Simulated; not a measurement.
A series of calculations on BN2H6Cl

### Relaxation

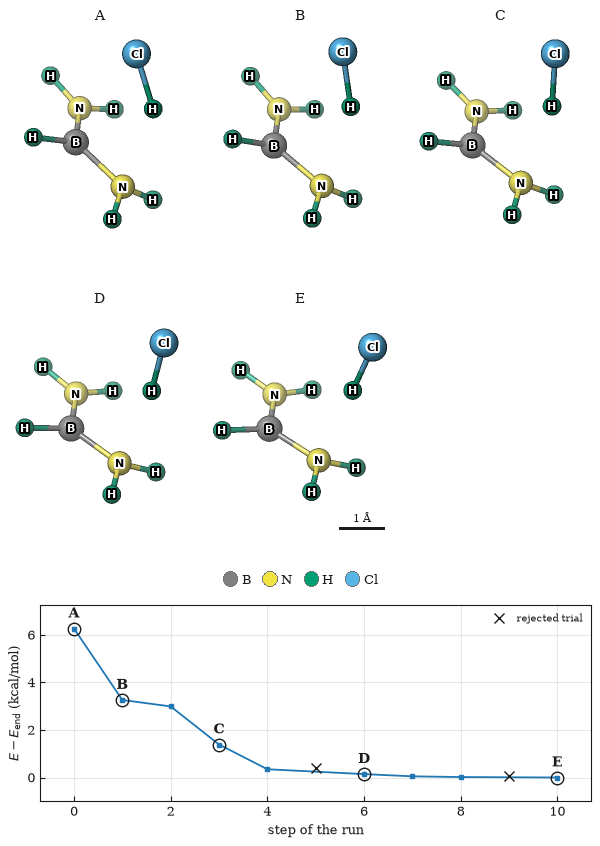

Frames of a relaxation of BN2H6Cl, marked on the history of the run. A ball-and-stick model, seen from a free direction.

The run was meant to prepare an end point of a later path (reaction) calculation, from a guessed geometry; whether the relaxed structure still is that end point isn't judged here.

The calculation used RHF/def2-SVP.

Input file:
```yaml
crystal:
  periodic: [false, false, false]
  atoms:
    - { symbol: B, position_ang: [0.049552, -0.094904, 0.174224] }
    - { symbol: "N", position_ang: [0.065388, -0.323798, 1.646858] }
    - { symbol: H, position_ang: [-0.766827, -0.657996, 2.088593] }
    - { symbol: H, position_ang: [0.894105, -0.65205, 2.102356] }
    - { symbol: "N", position_ang: [1.233999, -0.051336, -0.57273] }
    - { symbol: H, position_ang: [2.147729, -0.105997, -0.173426] }
    - { symbol: H, position_ang: [1.234935, 0.192171, -1.540323] }
    - { symbol: H, position_ang: [-1.012443, 0.018608, -0.368874] }
    - { symbol: Cl, position_ang: [-0.235117, 2.914128, 0.755717] }
    - { symbol: H, position_ang: [-0.11742, 1.923474, 1.623704] }
basis:
  gaussian: { orbitals: def2-SVP }
hamiltonian:
  xc: hf
relax:
  f_tol: 0.03
  max_steps: 50
```

Launched with:
```bash
dft run input.yaml --threads 1 --pin off --max-ram 2048MiB --backend cpu --events-out ev --progress --plain --runs-dir out
```

### Describe the path.

The energy falls by 6.26 kcal/mol in 8 accepted moves (10 points after the start). Largest force component: 1.8 eV/Å at the start, 0.013 eV/Å at the end. The line search rejected the trial steps at points 5, 9 of the run, counted from 0. Cl9 moves most after the best rigid fit: 0.99 Å. Largest moves by element: Cl 0.99 Å, H 0.46 Å, N 0.23 Å, B 0.23 Å. Among the contacts that change: B1–N2 1.490 → 1.429 Å, Cl9–H10 1.322 → 1.282 Å, B1–H8 1.198 → 1.202 Å. Cost: 18 s on 1 thread of Arm Neoverse V1, with other jobs on the host, peak memory 0.16 GiB. From step 0 to 1: Cl9 moves most (0.19 Å), energy −3.00 kcal/mol. From step 1 to 3: Cl9 moves most (0.39 Å), energy −1.87 kcal/mol. From step 3 to 6: Cl9 moves most (0.23 Å), energy −1.24 kcal/mol. From step 6 to 10: Cl9 moves most (0.24 Å), energy −0.14 kcal/mol.

| step | E − E(0), kcal/mol | largest force component, eV/Å | note |
| --- | --- | --- | --- |
| 0 | 0.00 | 1.7653 |  |
| 1 | -3.00 | 0.9785 |  |
| 2 | -3.27 | 1.7189 |  |
| 3 | -4.88 | 1.1355 |  |
| 4 | -5.92 | 0.2888 |  |
| 5 | -5.86 | 0.2923 | rejected |
| 6 | -6.12 | 0.1213 |  |
| 7 | -6.21 | 0.0372 |  |
| 8 | -6.24 | 0.1069 |  |
| 9 | -6.21 | 0.2746 | rejected |
| 10 | -6.26 | 0.0131 |  |

Limits of the set-up: the start holds two separate molecules, 2.3 Å apart at their closest, whose relative position is a soft coordinate and is computed without a dispersion correction; Hartree-Fock leaves out electron correlation.

### Relaxation

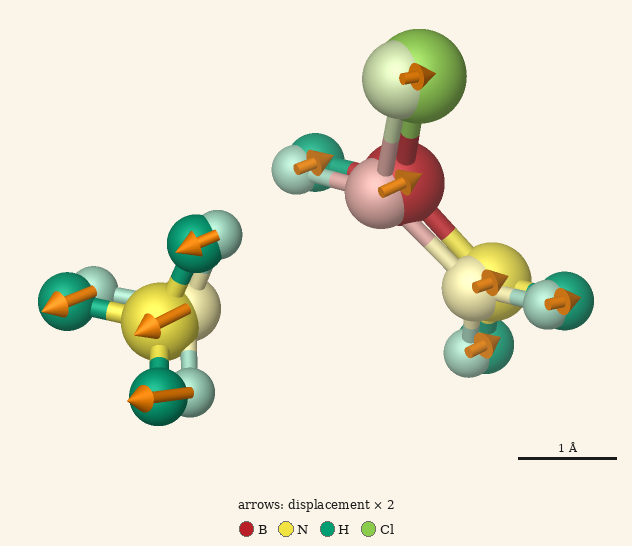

A relaxation of BN₂H₆Cl. The starting structure is drawn faded, the final one solid; orange arrows show the displacements, 2 times their true length. The two geometries are superimposed by the best rigid fit.

A ball-and-stick model, seen at a tilt.

The run was meant to prepare an end point of a later path (reaction) calculation, from a guessed geometry; whether the relaxed structure still is that end point isn't judged here.

The calculation used RHF/def2-SVP. Set-up: no spin polarisation; force threshold 0.03 eV/Å; at most 50 steps.

> What did the optimiser do to the structure, and how much energy did it gain?

The energy falls by 0.089 eV in 9 accepted moves (10 points after the start). Largest force component: 1 eV/Å at the start, 0.021 eV/Å at the end. The line search rejected the trial step at point 2 of the run, counted from 0. An H atom moves most after the best rigid fit: 0.45 Å. Largest moves by element: H 0.45 Å, N 0.36 Å, B 0.26 Å, Cl 0.21 Å. Among the contacts that change: B–Cl 1.841 → 1.797 Å, H–N 1.027 → 1.006 Å.

Limits of the set-up: the start holds two separate molecules, 2.6 Å apart at their closest, whose relative position is a soft coordinate and is computed without a dispersion correction; Hartree-Fock leaves out electron correlation.

### Path

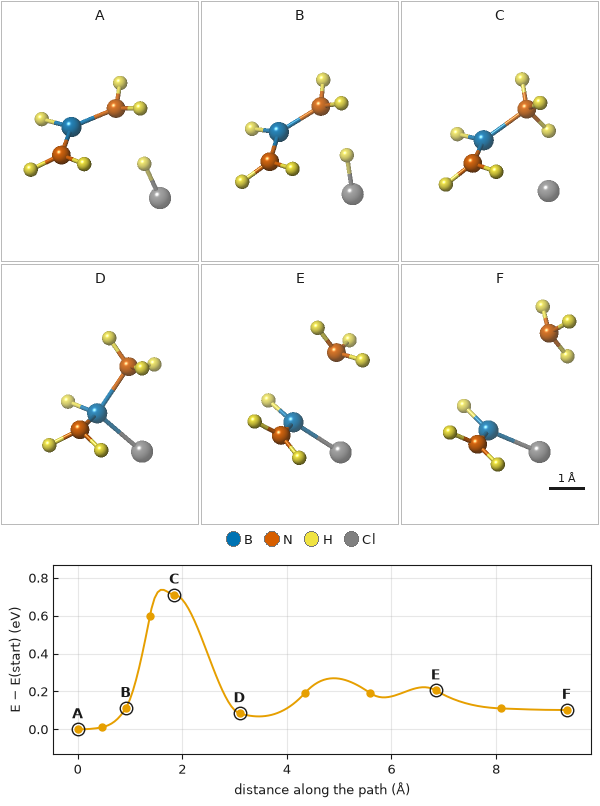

A nudged-elastic-band calculation for BN₂H₆Cl. Images are numbered from 0 (start) to 10 (end). Frames A to F are images 0, 2, 4, 5, 8, 10. The picture is a ball-and-stick view, seen from a free direction.

Theory: RHF/def2-SVP. Settings: 9 movable images; climbing image; force threshold 0.05 eV/Å; iteration limit 60; starting path through a guess of the saddle point.

### Describe the mechanism and the energy profile.

The path has more than one stage, and so few images may leave a stage unresolved. Breaking: B–N (1.43 → 3.37 Å), Cl–H (1.28 → 2.98 Å). Forming: B–Cl (3.93 → 1.80 Å), H–N (2.19 → 1.01 Å). The highest point, image 4, lies 0.71 eV above the start and 0.61 eV above the end; the end is at +0.10 eV relative to the start. The profile has 3 maxima (images 4, 6, 8) with a dip at image 5 (+0.08 eV), so the process runs in steps. The band converged in 41 iterations. The largest component of the band force went from 22 to 0.035 eV/Å. The climbing image converged on the top of the path. Its vibrational analysis gives one imaginary mode (177i cm⁻¹), as a transition state must have.

Limits of the set-up: Hartree-Fock leaves out electron correlation.

Cost: 8.4 min on 1 thread of Arm Neoverse V1, with other jobs on the host, peak memory 0.16 GiB.
